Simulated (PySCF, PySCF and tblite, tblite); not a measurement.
# C5H11FSeSi: telling isomers apart by computed NMR, part 3 of 3

PySCF and tblite. Atoms count from 0.

### Step 10. Shieldings, isomer B, conformer 1: PW91/cc-pVDZ

Job settings and geometry (Å):

```
{"job": {"xc": "PW91", "basis": "cc-pVDZ", "kind": "nmr", "pop": false}, "charge": 0, "multiplicity": 1}
C     -1.289284    -1.693706    -0.773859
C     -0.285799    -1.039607     0.154972
Se     1.523906    -1.914519     0.005225
C      2.326741    -0.124398    -0.157118
C      1.303587     0.832979     0.433525
C     -0.070938     0.445102    -0.096833
F     -0.055044     0.673060    -1.480406
Si    -1.482822     1.555895     0.602273
H     -1.349950    -2.760746    -0.567236
H     -2.275919    -1.254116    -0.634529
H     -0.988528    -1.556655    -1.810005
H     -0.587262    -1.179516     1.198286
H      2.491287     0.076979    -1.216516
H      3.278810    -0.108754     0.371286
H      1.543052     1.861574     0.157533
H      1.292111     0.754934     1.522331
H     -1.537372     1.320849     2.045143
H     -2.731312     1.185326    -0.055281
H     -1.115067     2.934569     0.293746
```

The program printed:

```text
coarse grid: 72136 points
cycle   1  E = -2987.9255185546  dE = -2.378e-01  |g| = 6.317e-01  |ddm| = 8.206e+00
cycle   2  E = -2987.7570989588  dE =  1.684e-01  |g| = 1.114e+00  |ddm| = 2.950e+00
cycle   3  E = -2988.0129737000  dE = -2.559e-01  |g| = 1.486e-01  |ddm| = 1.789e+00
cycle   4  E = -2988.0177386406  dE = -4.765e-03  |g| = 5.119e-02  |ddm| = 3.439e-01
cycle   5  E = -2988.0183094687  dE = -5.708e-04  |g| = 1.225e-02  |ddm| = 9.387e-02
cycle   6  E = -2988.0183365795  dE = -2.711e-05  |g| = 7.449e-03  |ddm| = 3.119e-02
cycle   7  E = -2988.0183511240  dE = -1.454e-05  |g| = 1.373e-03  |ddm| = 1.381e-02
cycle   8  E = -2988.0183516044  dE = -4.804e-07  |g| = 3.405e-04  |ddm| = 2.769e-03
final grid: 151736 points
cycle   9  E = -2988.0183887687  dE = -7.099e-08  |g| = 5.051e-04  |ddm| = 4.732e-03
cycle  10  E = -2988.0183886527  dE =  1.159e-07  |g| = 8.661e-04  |ddm| = 2.395e-03
cycle  11  E = -2988.0183888341  dE = -1.814e-07  |g| = 1.126e-04  |ddm| = 1.437e-03
cycle  12  E = -2988.0183888367  dE = -2.636e-09  |g| = 1.873e-05  |ddm| = 1.865e-04
cycle  13  E = -2988.0183888368  dE = -7.731e-11  |g| = 5.737e-06  |ddm| = 3.937e-05
converged SCF energy = -2988.0183888368

GIAO shielding tensors (ppm)
atom      isotropic    diamagn.    paramagn.     s11        s22        s33       span
  0 C      175.036     245.596     -70.561    160.021    172.877    192.209     32.187
  1 C      131.146     248.382    -117.235     82.516    148.108    162.814     80.298
  2 Se    1500.853    2997.157   -1496.304   1023.309   1348.653   2130.596   1107.288
  3 C      157.845     246.778     -88.933    116.040    170.495    187.000     70.960
  4 C      143.829     249.472    -105.643    108.416    156.384    166.687     58.271
  5 C       89.733     241.766    -152.033     68.298     75.004    125.896     57.599
  6 F      384.657     473.684     -89.027    355.390    371.443    427.138     71.748
  7 Si     470.163     885.075    -414.912    445.903    458.098    506.489     60.586
  8 H       30.234      28.626       1.607     24.675     29.048     36.979     12.304
  9 H       30.107      30.941      -0.834     24.339     28.504     37.477     13.138
 10 H       29.841      30.951      -1.110     26.336     28.737     34.449      8.113
 11 H       27.385      33.221      -5.836     22.716     26.538     32.900     10.184
 12 H       28.022      30.641      -2.619     23.021     25.451     35.594     12.573
 13 H       28.885      28.509       0.377     23.054     26.456     37.146     14.092
 14 H       28.857      30.556      -1.699     22.969     28.009     35.593     12.624
 15 H       29.529      32.025      -2.496     24.725     28.554     35.308     10.584
 16 H       27.962      31.135      -3.173     24.416     26.008     33.461      9.045
 17 H       27.575      31.050      -3.475     23.489     26.859     32.377      8.887
 18 H       27.711      30.498      -2.787     23.903     26.073     33.157      9.254
```

Wall time 51 s (1 thread of Arm Neoverse V1, shared host); peak memory 0.88 GiB.

Key values: HOMO -4.75 eV, LUMO -0.75 eV; dipole 1.75 D.

### Step 11. Single-point energy, isomer B, conformer 1: HSE06/pcseg-1

Changed since step 10:

```diff
@@ -1,2 +1,2 @@
-{"job": {"xc": "PW91", "basis": "cc-pVDZ", "kind": "nmr", "pop": false}, "charge": 0, "multiplicity": 1}
+{"job": {"xc": "HSE06", "basis": "pcseg-1", "kind": "sp"}, "charge": 0, "multiplicity": 1}
 C     -1.289284    -1.693706    -0.773859
```

The program printed:

```text
coarse grid: 72136 points
cycle   1  E = -2986.9203668685  dE = -2.384e-01  |g| = 4.548e-01  |ddm| = 4.398e+00
cycle   2  E = -2986.8895878856  dE =  3.078e-02  |g| = 6.376e-01  |ddm| = 1.027e+00
cycle   3  E = -2986.9649231324  dE = -7.534e-02  |g| = 8.094e-02  |ddm| = 6.222e-01
cycle   4  E = -2986.9660093546  dE = -1.086e-03  |g| = 3.397e-02  |ddm| = 1.088e-01
cycle   5  E = -2986.9662693788  dE = -2.600e-04  |g| = 8.109e-03  |ddm| = 3.965e-02
cycle   6  E = -2986.9662849048  dE = -1.553e-05  |g| = 3.640e-03  |ddm| = 1.530e-02
cycle   7  E = -2986.9662885085  dE = -3.604e-06  |g| = 4.471e-04  |ddm| = 4.714e-03
final grid: 151736 points
cycle   8  E = -2986.9662100178  dE =  1.243e-08  |g| = 9.091e-04  |ddm| = 3.020e-03
cycle   9  E = -2986.9662097040  dE =  3.138e-07  |g| = 1.467e-03  |ddm| = 2.580e-03
cycle  10  E = -2986.9662102479  dE = -5.439e-07  |g| = 1.340e-04  |ddm| = 1.724e-03
cycle  11  E = -2986.9662102510  dE = -3.092e-09  |g| = 2.732e-05  |ddm| = 1.953e-04
cycle  12  E = -2986.9662102511  dE = -1.414e-10  |g| = 4.845e-06  |ddm| = 3.404e-05
converged SCF energy = -2986.9662102511
```

Run time: 39 s. Hardware: 1 thread of Arm Neoverse V1, shared host; peak memory 1 GiB.

In short: HOMO -5.63 eV, LUMO -0.34 eV; dipole 2.09 D.

### Step 12. Shieldings, isomer B, conformer 2: PW91/cc-pVDZ

Job settings and geometry (Å):

```
{"job": {"xc": "PW91", "basis": "cc-pVDZ", "kind": "nmr", "pop": false}, "charge": 0, "multiplicity": 1}
C      2.268724    -0.161822    -0.505368
C      0.992599    -0.633758     0.173537
Se     0.792805     0.169332     1.979364
C     -0.606431     1.386863     1.279843
C     -0.575362     1.240209    -0.226161
C     -0.294900    -0.225497    -0.548389
F     -0.080653    -0.328867    -1.930944
Si    -1.768346    -1.413100    -0.177063
H      2.287166     0.921543    -0.601371
H      3.134464    -0.470304     0.077467
H      2.341055    -0.598296    -1.500108
H      1.035629    -1.718458     0.311307
H     -0.386686     2.400781     1.612183
H     -1.561298     1.067113     1.699669
H      0.218013     1.856138    -0.658436
H     -1.521723     1.557247    -0.668529
H     -2.961159    -0.774279    -0.729276
H     -1.882103    -1.605885     1.266148
H     -1.441600    -2.659712    -0.861333
```

The program printed:

```text
coarse grid: 72136 points
cycle   1  E = -2987.9219181198  dE = -2.274e-01  |g| = 6.321e-01  |ddm| = 8.202e+00
cycle   2  E = -2987.7598835721  dE =  1.620e-01  |g| = 1.093e+00  |ddm| = 2.910e+00
cycle   3  E = -2988.0086485211  dE = -2.488e-01  |g| = 1.430e-01  |ddm| = 1.779e+00
cycle   4  E = -2988.0135111121  dE = -4.863e-03  |g| = 5.124e-02  |ddm| = 3.757e-01
cycle   5  E = -2988.0141138719  dE = -6.028e-04  |g| = 1.285e-02  |ddm| = 1.015e-01
cycle   6  E = -2988.0141516047  dE = -3.773e-05  |g| = 6.133e-03  |ddm| = 3.299e-02
cycle   7  E = -2988.0141618931  dE = -1.029e-05  |g| = 1.576e-03  |ddm| = 1.226e-02
cycle   8  E = -2988.0141625453  dE = -6.522e-07  |g| = 3.653e-04  |ddm| = 3.208e-03
final grid: 151736 points
cycle   9  E = -2988.0141016514  dE = -1.215e-07  |g| = 5.966e-04  |ddm| = 5.694e-03
cycle  10  E = -2988.0141014112  dE =  2.402e-07  |g| = 1.099e-03  |ddm| = 3.127e-03
cycle  11  E = -2988.0141017466  dE = -3.355e-07  |g| = 1.513e-04  |ddm| = 2.048e-03
cycle  12  E = -2988.0141017531  dE = -6.452e-09  |g| = 2.334e-05  |ddm| = 2.801e-04
cycle  13  E = -2988.0141017532  dE = -1.342e-10  |g| = 7.541e-06  |ddm| = 4.692e-05
converged SCF energy = -2988.0141017532

GIAO shielding tensors (ppm)
atom      isotropic    diamagn.    paramagn.     s11        s22        s33       span
  0 C      172.772     245.926     -73.154    158.023    166.983    193.310     35.287
  1 C      139.060     248.535    -109.475    109.828    146.664    160.688     50.860
  2 Se    1516.244    2997.576   -1481.332   1176.924   1242.542   2129.265    952.341
  3 C      167.192     248.013     -80.821    142.615    172.567    186.393     43.778
  4 C      153.184     248.660     -95.475    121.531    163.832    174.190     52.659
  5 C       91.663     240.663    -149.000     55.827     64.884    154.277     98.450
  6 F      366.419     471.922    -105.503    340.390    373.339    385.527     45.137
  7 Si     462.865     884.838    -421.973    417.141    464.309    507.146     90.006
  8 H       30.418      31.496      -1.078     26.404     29.678     35.171      8.768
  9 H       30.462      28.772       1.690     26.014     28.443     36.929     10.915
 10 H       29.824      30.059      -0.235     24.107     27.770     37.596     13.489
 11 H       28.067      32.655      -4.588     24.171     27.036     32.994      8.824
 12 H       28.878      29.328      -0.450     23.475     26.199     36.962     13.487
 13 H       28.948      31.294      -2.346     24.347     26.079     36.416     12.069
 14 H       28.898      32.269      -3.371     25.810     27.256     33.628      7.818
 15 H       29.239      30.931      -1.693     25.507     26.917     35.292      9.785
 16 H       27.814      30.792      -2.979     24.093     26.046     33.302      9.210
 17 H       27.144      31.185      -4.041     22.030     27.683     31.719      9.688
 18 H       27.766      30.713      -2.947     24.168     25.887     33.242      9.073
```

Run time: 52 s. Hardware: 1 thread of Arm Neoverse V1, shared host; peak memory 0.88 GiB.

This run: HOMO -4.94 eV, LUMO -0.84 eV; dipole 0.80 D.

### Step 13. Single-point energy, isomer B, conformer 2: HSE06/pcseg-1

Changed since step 12:

```diff
@@ -1,2 +1,2 @@
-{"job": {"xc": "PW91", "basis": "cc-pVDZ", "kind": "nmr", "pop": false}, "charge": 0, "multiplicity": 1}
+{"job": {"xc": "HSE06", "basis": "pcseg-1", "kind": "sp"}, "charge": 0, "multiplicity": 1}
 C      2.268724    -0.161822    -0.505368
```

The program printed:

```text
coarse grid: 72136 points
cycle   1  E = -2986.9180320254  dE = -2.271e-01  |g| = 4.513e-01  |ddm| = 4.417e+00
cycle   2  E = -2986.8906088105  dE =  2.742e-02  |g| = 6.197e-01  |ddm| = 9.858e-01
cycle   3  E = -2986.9611161090  dE = -7.051e-02  |g| = 7.595e-02  |ddm| = 6.018e-01
cycle   4  E = -2986.9620878155  dE = -9.717e-04  |g| = 3.234e-02  |ddm| = 1.133e-01
cycle   5  E = -2986.9623162038  dE = -2.284e-04  |g| = 7.417e-03  |ddm| = 3.940e-02
cycle   6  E = -2986.9623296760  dE = -1.347e-05  |g| = 3.099e-03  |ddm| = 1.479e-02
cycle   7  E = -2986.9623322759  dE = -2.600e-06  |g| = 6.394e-04  |ddm| = 4.378e-03
final grid: 151736 points
cycle   8  E = -2986.9621580142  dE =  1.752e-07  |g| = 1.330e-03  |ddm| = 4.104e-03
cycle   9  E = -2986.9621572927  dE =  7.215e-07  |g| = 2.190e-03  |ddm| = 3.943e-03
cycle  10  E = -2986.9621584920  dE = -1.199e-06  |g| = 1.709e-04  |ddm| = 2.584e-03
cycle  11  E = -2986.9621584989  dE = -6.898e-09  |g| = 3.273e-05  |ddm| = 2.451e-04
cycle  12  E = -2986.9621584942  dE =  4.678e-09  |g| = 5.272e-06  |ddm| = 4.058e-05
cycle  13  E = -2986.9621584942  dE = -1.864e-11  |g| = 2.194e-06  |ddm| = 1.169e-05
converged SCF energy = -2986.9621584942
```

Wall time 44 s (1 thread of Arm Neoverse V1, shared host); peak memory 1 GiB.

Key values: HOMO -5.83 eV, LUMO -0.42 eV; dipole 0.95 D.

### Step 14. The ensemble, isomer B: properties at PW91/cc-pVDZ

Job settings and geometry (Å):

```
{"job": {"study": "conf", "smiles": "C[C@H]1[Se]CC[C@]1(F)[SiH3]", "search": {"seed": 3218, "n_embed": 60, "ff_keep": 14, "window": 2.5, "nmax": 5, "temps": [250, 298.15, 350], "t_ref": 298.15, "order": 0.0005}, "level": {"nmr": {"xc": "PW91", "basis": "cc-pVDZ"}, "sp": {"xc": "HSE06", "basis": "pcseg-1"}, "change": "PW91/cc-pVDZ; energies HSE06/pcseg-1"}, "kind": "conf"}, "charge": 0, "multiplicity": 1}
C     -1.289284    -1.693706    -0.773859
C     -0.285799    -1.039607     0.154972
Se     1.523906    -1.914519     0.005225
C      2.326741    -0.124398    -0.157118
C      1.303587     0.832979     0.433525
C     -0.070938     0.445102    -0.096833
F     -0.055044     0.673060    -1.480406
Si    -1.482822     1.555895     0.602273
H     -1.349950    -2.760746    -0.567236
H     -2.275919    -1.254116    -0.634529
H     -0.988528    -1.556655    -1.810005
H     -0.587262    -1.179516     1.198286
H      2.491287     0.076979    -1.216516
H      3.278810    -0.108754     0.371286
H      1.543052     1.861574     0.157533
H      1.292111     0.754934     1.522331
H     -1.537372     1.320849     2.045143
H     -2.731312     1.185326    -0.055281
H     -1.115067     2.934569     0.293746
```

The program printed:

```text
conformer  sym    E(xTB)   E(DFT)   G(298.15 K)  weight  dipole/D
    1     C1      0.000    0.000    0.000   0.9817    2.095
    2     C1      0.550    2.167    2.359   0.0183    0.953

mean shielding (ppm) by class
class atoms           250 K   298.15 K      350 K
  0 C  0            175.015    174.994    174.965
  1 C  1            131.218    131.291    131.394
  2 Se 2           1500.991   1501.134   1501.335
  3 C  3            157.929    158.016    158.138
  4 C  4            143.914      144.0    144.123
  5 C  5              89.75     89.768     89.793
  6 F  6            384.492    384.323    384.085
  7 Si 7            470.098     470.03    469.935
  8 H  8,9,10        30.062     30.064     30.066
  9 H  11            27.391     27.397     27.406
 10 H  12             28.03     28.038     28.049
 11 H  13            28.886     28.887     28.887
 12 H  14            28.857     28.858     28.858
 13 H  15            29.526     29.524      29.52
 14 H  16,17,18      27.748     27.746     27.744
```

Run time: 3.1 min. Hardware: 1 thread of Arm Neoverse V1, shared host. This counts the runs that the step sums up.

Against the first level, at 298 K (shieldings, ppm; largest changes first):

```
atoms  PBE0/pcSseg-1 in tetrahydrofuran  PW91/cc-pVDZ  change
  Si7                             416.7         470.0   +53.3
  Se2                              1482          1501     +19
   F6                             397.5         384.3   -13.1
   C0                             168.1         175.0    +6.9
   C5                              83.1          89.8    +6.7
   C4                             137.7         144.0    +6.3
   C3                             152.3         158.0    +5.7
   C1                             127.0         131.3    +4.3
  H13                             28.69         28.89   +0.20
  H11                             27.56         27.40   -0.16
```

Weights: from PBE0/pcSseg-1 in tetrahydrofuran energies 1: 99 %, 2: 1 %; from HSE06/pcseg-1 energies 1: 98 %, 2: 2 % (with a dispersion term where the level has one and the same thermal terms, so they don't follow from the SCF energies alone). Times: 91 s and 3.1 min.

### Step 15. Assigning the signals

Job settings and geometry (Å):

```
{"job": {"study": "set", "relation": "diastereomers", "members": [{"smiles": "[CH3:1][C@@H:2]1[Se:3][CH2:4][CH2:5][C@:6]1([F:7])[SiH3:8]"}, {"smiles": "[CH3:1][C@H:2]1[Se:3][CH2:4][CH2:5][C@:6]1([F:7])[SiH3:8]"}], "charge": 0, "search": {"seed": 3218, "n_embed": 60, "ff_keep": 14, "window": 2.5, "nmax": 5, "temps": [250, 298.15, 350], "t_ref": 298.15, "order": 0.0005}, "level": {"nmr": {"xc": "PBE0", "basis": "pcSseg-1", "solvent": "tetrahydrofuran"}}, "dp4": {"C": [2.0, 10], "H": [0.15, 10]}, "second_levels": [{"nmr": {"xc": "PW91", "basis": "cc-pVDZ"}, "wide": true, "sp": {"xc": "HSE06", "basis": "pcseg-1"}, "change": "PW91/cc-pVDZ; energies HSE06/pcseg-1"}], "kind": "set"}, "charge": 0, "multiplicity": 1}
C      2.028755    -0.222064    -0.029509
C      0.809845    -0.009552    -0.908403
Se     0.679010     1.928956    -1.433419
C     -1.005075     2.058889    -0.417822
C     -1.012743     0.865242     0.523493
C     -0.514161    -0.350037    -0.246470
F     -1.441167    -0.587704    -1.278710
Si    -0.544250    -1.980399     0.781787
H      2.165892    -1.280247     0.190402
H      2.917942     0.141072    -0.542613
H      1.931647     0.322169     0.907487
H      0.908763    -0.580568    -1.835399
H     -1.828913     2.006088    -1.130549
H     -1.033376     3.013739     0.105351
H     -2.020576     0.690042     0.904478
H     -0.345303     1.037831     1.369312
H      0.071794    -3.027735    -0.027633
H     -1.956431    -2.256674     1.026792
H      0.178544    -1.759799     2.033966
```

The program printed:

```text
isomer  G rel   conformers  SMILES
A     0.537      2   C[C@@H]1[Se]CC[C@]1(F)[SiH3]
B     0.000      2   C[C@H]1[Se]CC[C@]1(F)[SiH3]

signals of isomer B at the second level: probabilities [0.0, 1.0]
```

The 2 candidates (diastereomers), with energies and dipoles from their ensembles above, at 298 K; shieldings at PBE0/pcSseg-1 in tetrahydrofuran:

```csv
isomer,SMILES,conformers,ΔE,ΔG,μ rms (D)
A,C[C@@H]1[Se]CC[C@]1(F)[SiH3],2,0.22,0.54,3.02
B,C[C@H]1[Se]CC[C@]1(F)[SiH3],2,0.00,0.00,2.77
```

Energies in kcal/mol.

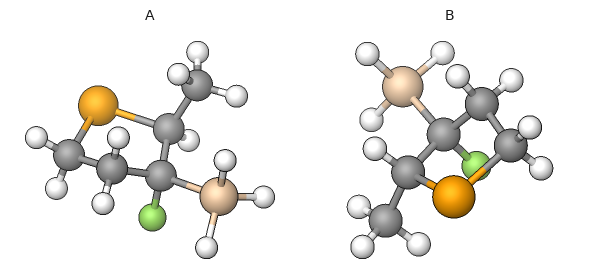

The leading conformer of each candidate.

The signals of isomer B, computed at a second level (PW91/cc-pVDZ), stand in for a spectrum. The test takes 5 C values, 6 H values (hydrogens on carbon alone). Each candidate's shieldings are matched to them by assigned atoms (like hydrogens of one group may swap) by a straight-line fit, or by a shift alone where signals are few or close (slope 1; a small slope inflates the errors), and the errors are weighed by Student-t tails (C: width 2.0 ppm, H: width 0.15 ppm).

```csv
candidate,C slope,C mean error,C largest,H slope,H mean error,H largest,P(C),P(H),P(all)
A,0.99,3.6,6.1,1.02,0.14,0.40,0.0,5.0,0.0
B,1.00,0.8,1.7,0.95,0.09,0.20,100.0,95.0,100.0
```

Errors in ppm, probabilities in per cent.

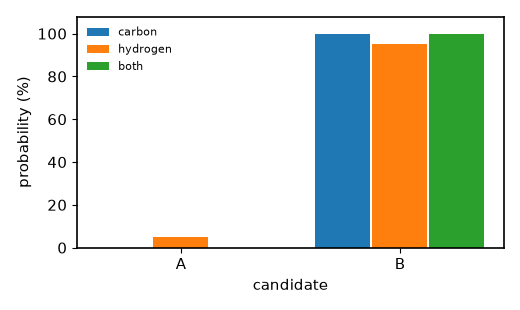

Probabilities for the signals of isomer B.

### Step 16. Results

What follows sums up all 3 parts.

| quantity | value |
| --- | --- |
| conformers, isomer A | 2; the first in weight is no. 1 (C1), 98 % at 298 K |
| root-mean-square dipole, isomer A | 3.02 D |
| averaged ¹³C shifts, isomer A (PBE0/pcSseg-1 in tetrahydrofuran) | 107.5, 62.8, 44.9, 35.2, 26.3 ppm |
| averaged ¹H shifts, isomer A (PBE0/pcSseg-1 in tetrahydrofuran) | 4.20, 4.01, 3.51, 3.15, 2.69, 2.10, 1.38 ppm |
| averaged ¹⁹F shifts, isomer A (PBE0/pcSseg-1 in tetrahydrofuran) | -193.4 ppm |
| conformers, isomer B | 2; the first in weight is no. 1 (C1), 99 % at 298 K |
| root-mean-square dipole, isomer B | 2.77 D |
| averaged ¹³C shifts, isomer B (PBE0/pcSseg-1 in tetrahydrofuran) | 104.6, 60.7, 50.0, 35.4, 19.6 ppm |
| averaged ¹H shifts, isomer B (PBE0/pcSseg-1 in tetrahydrofuran) | 4.13, 3.96, 3.67, 3.00, 2.80, 2.10, 1.68 ppm |
| averaged ¹⁹F shifts, isomer B (PBE0/pcSseg-1 in tetrahydrofuran) | -223.4 ppm |
| lowest in free energy | isomer B |
| signals of B (PW91/cc-pVDZ) | best fit B, 100 % |

What this shows: At 298 K conformer 1 holds 98 % of the ensemble for isomer A (99 % at 250 K, 96 % at 350 K). xTB puts no. 2 lowest, DFT no. 1. Spin-orbit coupling is left out, which matters at and beside the heavy atoms. Conformer 1 leads for isomer B with 99 % at 298 K, and its share goes from 99 % at 250 K to 97 % at 350 K. Going from PBE0/pcSseg-1 in tetrahydrofuran to PW91/cc-pVDZ moves Si7 of isomer B most, by 53.3 ppm of raw shielding; the energies behind both averages, dispersion terms included where typed, rank the same conformer first. The test names the right isomer, B, with 100 %. The stand-in spectrum is computed, so it shares geometries and errors with the candidates; a measured one would test harder.
